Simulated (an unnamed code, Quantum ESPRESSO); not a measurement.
# Tuning the work function of Fe(100), part 7 of 9

Aim: how a monolayer of each of several elements shifts the work function of Fe(100).

Quantum ESPRESSO 7.5; plane-wave DFT, PBE, GBRV ultrasoft pseudopotentials; geometry by the unnamed code with PAW datasets.

So far. Step 9 (Ground state, S overlayer): The covered face stands at 4.64 eV against 3.86 eV when clean. Step 9 (Ground state, S overlayer): Inside the slab this potential holds the local part of the pseudopotentials, which can be repulsive at the nuclei; only its value in the vacuum has a meaning of its own.

## 10. Projected density of states, S overlayer

S.pdos.in reads:

```
&projwfc
  prefix = 'S.esm'
  outdir = './out'
  filpdos = 'S.pdos'
  Emin = -12.268
  Emax = -0.268
  DeltaE = 0.1
  ngauss = 0
  degauss = 0.01
/
```

Launch:

```
$ OMP_NUM_THREADS=1 mpirun -n 4 projwfc.x -in S.pdos.in > S.pdos.out
```

Numbers of over 12 decimals in the logs are rounded to 6 here.

The log of the run:

```text
[banner, memory and clock lines left out]
Program PROJWFC v.7.5 starts

          URL

     ./out/S.esm.save/

     IMPORTANT: XC functional enforced from input :
     Exchange-correlation= PBE
                           (   1   4   3   4   0   0   0)
     Any further DFT definition will be discarded
     Please, verify this is what you really want

     Check: negative core charge=   -0.000028

     negative rho (up, down):  7.961E-04 1.126E-03

     Gaussian broadening (read from input): ngauss,degauss=   0    0.010000

     Calling projwave ....
     one sub-group per band group will be used

     linear algebra parallelized on   4 procs

  Problem Sizes
  natomwfc =           69
  nx       =           35
  nbnd     =           52
  nkstot   =           30
  npwx     =         1539
  nkb      =          108

     Atomic states used for projection
     (read from pseudopotential files):

     state #   1: atom   1 (Fe ), wfc  1 (l=0 m= 1)
     state #   2: atom   1 (Fe ), wfc  2 (l=1 m= 1)
     state #   3: atom   1 (Fe ), wfc  2 (l=1 m= 2)
     state #   4: atom   1 (Fe ), wfc  2 (l=1 m= 3)
     state #   5: atom   1 (Fe ), wfc  3 (l=2 m= 1)
     state #   6: atom   1 (Fe ), wfc  3 (l=2 m= 2)
     state #   7: atom   1 (Fe ), wfc  3 (l=2 m= 3)
     state #   8: atom   1 (Fe ), wfc  3 (l=2 m= 4)
     state #   9: atom   1 (Fe ), wfc  3 (l=2 m= 5)
     state #  10: atom   1 (Fe ), wfc  4 (l=0 m= 1)
     state #  11: atom   1 (Fe ), wfc  5 (l=1 m= 1)
     state #  12: atom   1 (Fe ), wfc  5 (l=1 m= 2)
     state #  13: atom   1 (Fe ), wfc  5 (l=1 m= 3)
     state #  14: atom   2 (Fe ), wfc  1 (l=0 m= 1)
     state #  15: atom   2 (Fe ), wfc  2 (l=1 m= 1)
     state #  16: atom   2 (Fe ), wfc  2 (l=1 m= 2)
     state #  17: atom   2 (Fe ), wfc  2 (l=1 m= 3)
     state #  18: atom   2 (Fe ), wfc  3 (l=2 m= 1)
     state #  19: atom   2 (Fe ), wfc  3 (l=2 m= 2)
     state #  20: atom   2 (Fe ), wfc  3 (l=2 m= 3)
     state #  21: atom   2 (Fe ), wfc  3 (l=2 m= 4)
     state #  22: atom   2 (Fe ), wfc  3 (l=2 m= 5)
     state #  23: atom   2 (Fe ), wfc  4 (l=0 m= 1)
     state #  24: atom   2 (Fe ), wfc  5 (l=1 m= 1)
     state #  25: atom   2 (Fe ), wfc  5 (l=1 m= 2)
     state #  26: atom   2 (Fe ), wfc  5 (l=1 m= 3)
     state #  27: atom   3 (Fe ), wfc  1 (l=0 m= 1)
     state #  28: atom   3 (Fe ), wfc  2 (l=1 m= 1)
     state #  29: atom   3 (Fe ), wfc  2 (l=1 m= 2)
     state #  30: atom   3 (Fe ), wfc  2 (l=1 m= 3)
     state #  31: atom   3 (Fe ), wfc  3 (l=2 m= 1)
     state #  32: atom   3 (Fe ), wfc  3 (l=2 m= 2)
     state #  33: atom   3 (Fe ), wfc  3 (l=2 m= 3)
     state #  34: atom   3 (Fe ), wfc  3 (l=2 m= 4)
     state #  35: atom   3 (Fe ), wfc  3 (l=2 m= 5)
     state #  36: atom   3 (Fe ), wfc  4 (l=0 m= 1)
     state #  37: atom   3 (Fe ), wfc  5 (l=1 m= 1)
     state #  38: atom   3 (Fe ), wfc  5 (l=1 m= 2)
     state #  39: atom   3 (Fe ), wfc  5 (l=1 m= 3)
     state #  40: atom   4 (Fe ), wfc  1 (l=0 m= 1)
     state #  41: atom   4 (Fe ), wfc  2 (l=1 m= 1)
     state #  42: atom   4 (Fe ), wfc  2 (l=1 m= 2)
     state #  43: atom   4 (Fe ), wfc  2 (l=1 m= 3)
     state #  44: atom   4 (Fe ), wfc  3 (l=2 m= 1)
     state #  45: atom   4 (Fe ), wfc  3 (l=2 m= 2)
     state #  46: atom   4 (Fe ), wfc  3 (l=2 m= 3)
     state #  47: atom   4 (Fe ), wfc  3 (l=2 m= 4)
     state #  48: atom   4 (Fe ), wfc  3 (l=2 m= 5)
     state #  49: atom   4 (Fe ), wfc  4 (l=0 m= 1)
     state #  50: atom   4 (Fe ), wfc  5 (l=1 m= 1)
     state #  51: atom   4 (Fe ), wfc  5 (l=1 m= 2)
     state #  52: atom   4 (Fe ), wfc  5 (l=1 m= 3)
     state #  53: atom   5 (Fe ), wfc  1 (l=0 m= 1)
     state #  54: atom   5 (Fe ), wfc  2 (l=1 m= 1)
     state #  55: atom   5 (Fe ), wfc  2 (l=1 m= 2)
     state #  56: atom   5 (Fe ), wfc  2 (l=1 m= 3)
     state #  57: atom   5 (Fe ), wfc  3 (l=2 m= 1)
     state #  58: atom   5 (Fe ), wfc  3 (l=2 m= 2)
     state #  59: atom   5 (Fe ), wfc  3 (l=2 m= 3)
     state #  60: atom   5 (Fe ), wfc  3 (l=2 m= 4)
     state #  61: atom   5 (Fe ), wfc  3 (l=2 m= 5)
     state #  62: atom   5 (Fe ), wfc  4 (l=0 m= 1)
     state #  63: atom   5 (Fe ), wfc  5 (l=1 m= 1)
     state #  64: atom   5 (Fe ), wfc  5 (l=1 m= 2)
     state #  65: atom   5 (Fe ), wfc  5 (l=1 m= 3)
     state #  66: atom   6 (S  ), wfc  1 (l=0 m= 1)
     state #  67: atom   6 (S  ), wfc  2 (l=1 m= 1)
     state #  68: atom   6 (S  ), wfc  2 (l=1 m= 2)
     state #  69: atom   6 (S  ), wfc  2 (l=1 m= 3)

[... projections of each state ...]
Lowdin Charges:

     Atom #   1: total charge =  15.7809, s =  2.5049, p =  6.9464, d =  6.3295,
                 spin up      =   9.4722, s =  1.2577,
                 spin up      =   9.4722, p =  3.4771, pz=  1.1335, px=  1.1718, py=  1.1718,
                 spin up      =   9.4722, d =  4.7374, dz2=  0.9607, dxz=  0.9512, dyz=  0.9512, dx2-y2=  0.9357, dxy=  0.9386,
                 spin down    =   6.3087, s =  1.2472,
                 spin down    =   6.3087, p =  3.4694, pz=  1.1007, px=  1.1843, py=  1.1843,
                 spin down    =   6.3087, d =  1.5921, dz2=  0.2749, dxz=  0.3163, dyz=  0.3163, dx2-y2=  0.2940, dxy=  0.3908,
                 polarization =   3.1635, s =  0.0105, p =  0.0077, d =  3.1453,
     Atom #   2: total charge =  16.0509, s =  2.4188, p =  7.2563, d =  6.3758,
                 spin up      =   9.2635, s =  1.1954,
                 spin up      =   9.2635, p =  3.5535, pz=  1.1903, px=  1.1816, py=  1.1816,
                 spin up      =   9.2635, d =  4.5146, dz2=  0.9145, dxz=  0.8899, dyz=  0.8899, dx2-y2=  0.9139, dxy=  0.9065,
                 spin down    =   6.7874, s =  1.2234,
                 spin down    =   6.7874, p =  3.7028, pz=  1.2457, px=  1.2285, py=  1.2285,
                 spin down    =   6.7874, d =  1.8612, dz2=  0.2681, dxz=  0.4558, dyz=  0.4558, dx2-y2=  0.2558, dxy=  0.4258,
                 polarization =   2.4761, s = -0.0280, p = -0.1493, d =  2.6534,
     Atom #   3: total charge =  15.9586, s =  2.4022, p =  7.1974, d =  6.3590,
                 spin up      =   9.2406, s =  1.1918,
                 spin up      =   9.2406, p =  3.5289, pz=  1.1760, px=  1.1765, py=  1.1765,
                 spin up      =   9.2406, d =  4.5199, dz2=  0.9336, dxz=  0.8899, dyz=  0.8899, dx2-y2=  0.9186, dxy=  0.8880,
                 spin down    =   6.7180, s =  1.2104,
                 spin down    =   6.7180, p =  3.6685, pz=  1.2225, px=  1.2230, py=  1.2230,
                 spin down    =   6.7180, d =  1.8392, dz2=  0.2356, dxz=  0.4515, dyz=  0.4515, dx2-y2=  0.2655, dxy=  0.4351,
                 polarization =   2.5226, s = -0.0186, p = -0.1395, d =  2.6807,
     Atom #   4: total charge =  15.9633, s =  2.4071, p =  7.2004, d =  6.3557,
                 spin up      =   9.2731, s =  1.1968,
                 spin up      =   9.2731, p =  3.5494, pz=  1.1849, px=  1.1823, py=  1.1823,
                 spin up      =   9.2731, d =  4.5269, dz2=  0.9186, dxz=  0.8863, dyz=  0.8863, dx2-y2=  0.9398, dxy=  0.8959,
                 spin down    =   6.6902, s =  1.2104,
                 spin down    =   6.6902, p =  3.6510, pz=  1.2069, px=  1.2221, py=  1.2221,
                 spin down    =   6.6902, d =  1.8288, dz2=  0.2585, dxz=  0.4458, dyz=  0.4458, dx2-y2=  0.2612, dxy=  0.4175,
                 polarization =   2.5829, s = -0.0136, p = -0.1017, d =  2.6982,
     Atom #   5: total charge =  16.3018, s =  2.4096, p =  7.3343, d =  6.5579,
                 spin up      =   8.9288, s =  1.2008,
                 spin up      =   8.9288, p =  3.6473, pz=  1.2158, px=  1.2158, py=  1.2158,
                 spin up      =   8.9288, d =  4.0806, dz2=  0.9264, dxz=  0.7762, dyz=  0.7762, dx2-y2=  0.9246, dxy=  0.6773,
                 spin down    =   7.3730, s =  1.2088,
                 spin down    =   7.3730, p =  3.6870, pz=  1.2346, px=  1.2262, py=  1.2262,
                 spin down    =   7.3730, d =  2.4772, dz2=  0.3932, dxz=  0.5984, dyz=  0.5984, dx2-y2=  0.3972, dxy=  0.4901,
                 polarization =   1.5557, s = -0.0080, p = -0.0397, d =  1.6034,
     Atom #   6: total charge =   5.4537, s =  1.5656, p =  3.8882, d =  0.0000,
                 spin up      =   2.6905, s =  0.7827,
                 spin up      =   2.6905, p =  1.9078, pz=  0.6979, px=  0.6049, py=  0.6049,
                 spin up      =   2.6905, d =  0.0000, dz2=  0.0000, dxz=  0.0000, dyz=  0.0000, dx2-y2=  0.0000, dxy=  0.0000,
                 spin down    =   2.7632, s =  0.7828,
                 spin down    =   2.7632, p =  1.9804, pz=  0.6985, px=  0.6410, py=  0.6410,
                 spin down    =   2.7632, d =  0.0000, dz2=  0.0000, dxz=  0.0000, dyz=  0.0000, dx2-y2=  0.0000, dxy=  0.0000,
                 polarization =  -0.0727, s = -0.0001, p = -0.0726, d =  0.0000,
     Spilling Parameter:   0.0057

Note: The following floating-point exceptions are signalling: IEEE_DIVIDE_BY_ZERO IEEE_UNDERFLOW_FLAG
Note: The following floating-point exceptions are signalling: IEEE_DIVIDE_BY_ZERO IEEE_UNDERFLOW_FLAG
Note: The following floating-point exceptions are signalling: IEEE_DIVIDE_BY_ZERO IEEE_UNDERFLOW_FLAG
Note: The following floating-point exceptions are signalling: IEEE_DIVIDE_BY_ZERO IEEE_UNDERFLOW_FLAG
```

Numbers from this step:

| Property | Result |
| --- | --- |
| spilling of the projection | 0.0057 |

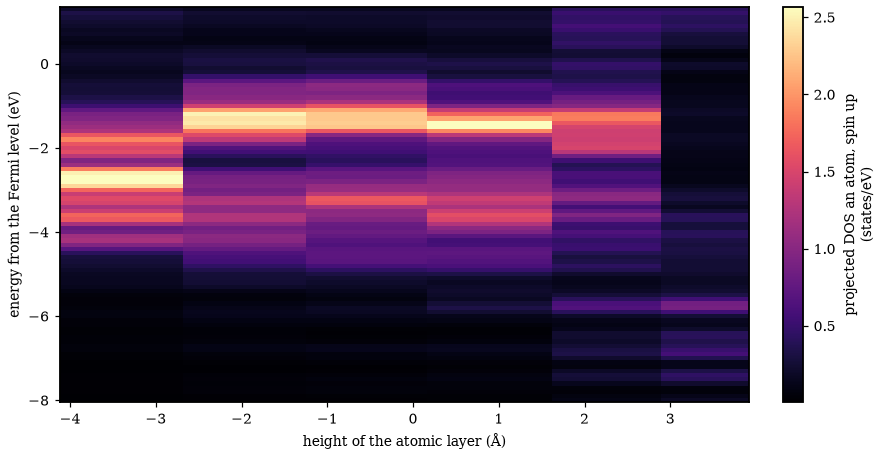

Projected DOS an atom, spin up over height of the atomic layer and energy from the Fermi level. Columns are the atomic layers from the bottom up.

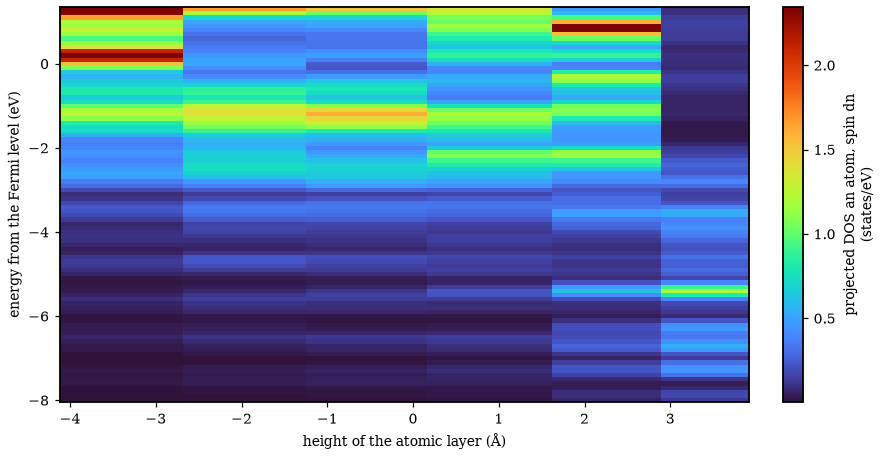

Projected DOS an atom, spin dn over height of the atomic layer and energy from the Fermi level. Columns are the atomic layers from the bottom up.

The atomic orbitals miss 0.6 % of the occupied states; for empty states the projections can miss much more.

## 11. Geometry from the unnamed code, Cl overlayer

Level of this step: plane-wave DFT, PBE, unnamed-code PAW (unnamed code).

System of this step: Fe(100), 5 layers, one monolayer of Cl on hollow sites. The cell holds 6 atoms: 5 Fe and 1 Cl. Its edges and angles: a = 2.870 Å, b = 2.870 Å, c = 24.740 Å, α = 90.0°, β = 90.0°, γ = 90.0°. It derives from Fe. Vacuum lies along c.

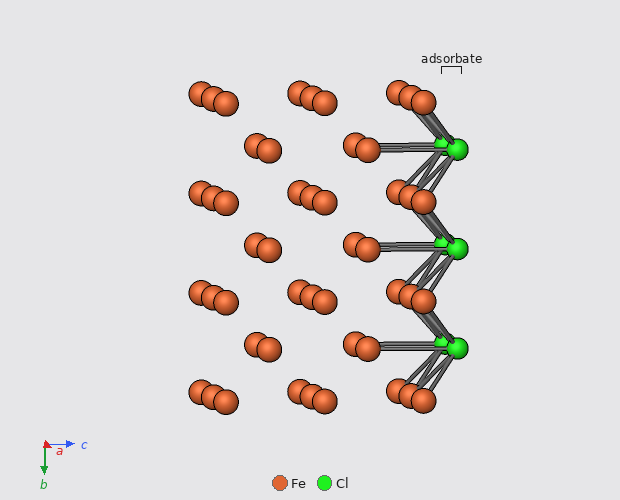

The cell of this step (iron orange, chlorine green). 2×3×1 cells are drawn. Some periodic images of atoms are drawn too.

input.yaml reads:

```yaml
crystal:
  lattice:
    - [2.87, 0.0, 0.0]
    - [0.0, 2.87, 0.0]
    - [0.0, 0.0, 24.74]
  atoms:
    - { symbol: Fe, position: [0.0, 0.0, 0.3354890865], spin: 2.5 }
    - { symbol: Fe, position: [0.5, 0.5, 0.3934923201], spin: 2.5 }
    - { symbol: Fe, position: [0.0, 0.0, 0.4514955538], spin: 2.5 }
    - { symbol: Fe, position: [0.5, 0.5, 0.5094987874], spin: 2.5 }
    - { symbol: Fe, position: [0.0, 0.0, 0.567502021], spin: 2.5 }
    - { symbol: Cl, position: [0.5, 0.5, 0.6145904531] }
magnetization:
  spin_polarized: true
kpoints:
  mp_grid: { grid: [8, 8, 1] }
hamiltonian:
  xc: pbe
scf:
  occupations: { method: fermi_dirac, width: 0.1 }
  convergence: { dr2_threshold: 1.0e-08 }
efield:
  axis: 3
  dipole_correction: true
  ramp_position: 0.97
  ramp_width: 0.04
relax:
  f_tol: 0.01
  constraints: [{ sites: [0, 1, 2] }]
output:
  write_potential: true
  write_density: true
  volumetric_format: npy
```

Launch:

```
$ dft run input.yaml --threads 4 --pin off --max-ram 8192MiB --backend cpu --events-out ev --progress --plain --runs-dir out
```

The log of the run:

```text
[...]
Crystal: 6 atoms, lattice volume = 203.781 Å³
Basis set: ecut = 420 eV, 3991 PW (Γ), exchange–correlation on 40×40×360 points (8 copies of the dense FFT grid, shifted against one another)
Bands: 60, of which v1, the nominal top of the filled ones, is band 44 counted from 1 (43 counted from 0)
[...]
atoms:
    - { symbol: Fe, position: [0.0, 0.0, 0.335489] }
    - { symbol: Fe, position: [0.5, 0.5, 0.3934923201] }
    - { symbol: Fe, position: [0.0, 0.0, 0.451496] }
    - { symbol: Fe, position: [0.5, 0.5, 0.507847] }
    - { symbol: Fe, position: [0, 0.0, 0.570829] }
    - { symbol: Cl, position: [0.5, 0.5, 0.630098] }
[key lines of the parts left out:]
SCF converged after 11 iterations
Magnetization: 13.6524 μB (50.3262 up, 36.6738 down)
Free energy (F): -23480.663452 eV
Fermi energy:    3.204184 eV
Dipole field:    D = -0.041264 V/Å  (p = -0.046470 e·Å, saw-weighted, corrected)
Work function:   Φ+ = 4.9329 eV   Φ− = 3.9120 eV
```

Wall time 64 s (4 threads); peak memory 0.72 GiB; 4.1 min of CPU time.

Relaxation path:

```csv
step,energy less that of the first step (eV),largest force component (eV/Å)
1,0.0000,1.7458
2,-0.1494,1.2268
3,-0.2897,0.1390
4,-0.2977,0.0804
5,-0.2982,0.0040
```

Forces are held to the 8 operations that the run works with; a distortion that breaks them can't arise in this run.

The atoms that moved most (Å):

```csv
atom,dx,dy,dz,length
Cl6,0.000,0.000,0.384,0.384
Fe5,0.000,0.000,0.082,0.082
Fe4,0.000,0.000,-0.041,0.041
```

The relaxation lowers the energy by 50 meV an atom. Held were the atoms numbered 1, 2 and 3; the forces quoted are those on the free ones.

This step gave:

* free energy: -23480.6635 eV
* energy at zero smearing: -23480.5650 eV
* smearing term TS: 0.1970 eV
* Fermi energy: 3.204 eV
* magnetization: 13.65 μB
* absolute magnetization: 14.22 μB
* site moments: 2.962, 2.443, 2.407, 2.595, 2.986, 0.2045 μB
* work function of the upper face: 4.933 eV
* work function of the lower face: 3.912 eV
* dipole along the normal: -0.04647 e·Å

(Part 7 of 9 ends here.)

[Logs are printed without paths, hosts, clocks, repeated set-up lines and the standing remarks that a program may print on its own settings, such as how far it seeks lower states.]

[Hosts, paths, dates, database ids (printed as entryN), source tags and the programs' standing remarks are cut or masked in the printed files.]

[Maps of the electrostatic potential energy from the unnamed code leave out the sawtooth potential of an applied field or a dipole correction, so their vacuum need not be flat; planar profiles and work functions include it.]
